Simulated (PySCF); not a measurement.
Single-point calculation of SeBr (charge −1)

SeBr, charge −1, computed with RHF/sto-3g, mp2 (PySCF 2.14.0).

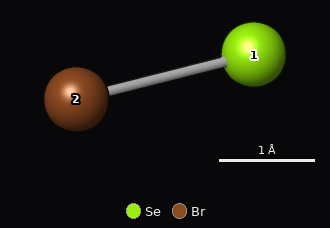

*The structure as given in the input (ball-and-stick view, seen at a tilt; atoms are numbered from 1 in the order of the input).*

Input file:
```python
from pyscf import gto, scf, mp

mol = gto.M(
    atom='Se 0 0 0; Br 0 0 2.097',
    basis='sto-3g',
    charge=-1,
    spin=0,
    verbose=3,
)
mf = scf.RHF(mol)
field = 0.05  # electric field along z, atomic units
h = mf.get_hcore() + field*mol.intor('int1e_r')[2]
mf.get_hcore = lambda *args: h
e_nuc = mol.energy_nuc() - field*mol.atom_charges() @ mol.atom_coords()[:, 2]
mf.energy_nuc = lambda *args: e_nuc
mf.kernel()
mp.MP2(mf, frozen=18).kernel()
mf.dip_moment()
print('orbital energies (hartree):', mf.mo_energy[..., max(0, mol.nelec[1]-3):mol.nelec[0]+3].round(4))
```

Launch command:
```bash
OMP_NUM_THREADS=1 python input.py
```

Output:
```
converged SCF energy = -4918.07182694341
E(RMP2) = -4918.08228720947  E_corr = -0.0104602660611918
E(SCS-RMP2) = -4918.08437926268  E_corr = -0.0125523192734302

WARN: System has nonzero charge -1; the dipole moment is origin-dependent.
Location of origin: [0. 0. 0.]

Dipole moment(X, Y, Z, Debye): -0.00000,  0.00000,  0.05171
orbital energies (hartree): [0.0048 0.1575 0.1575 0.7132]
```

Key numbers:

| quantity | value |
| --- | --- |
| outcome | converged |
| SCF energy | −4918.071827 hartree |
| hardware | 1 CPU thread, shared host |
| wall time | 0.69 s |

Hardware: one thread of Intel Xeon Platinum 8559C. The machine was shared with other jobs.
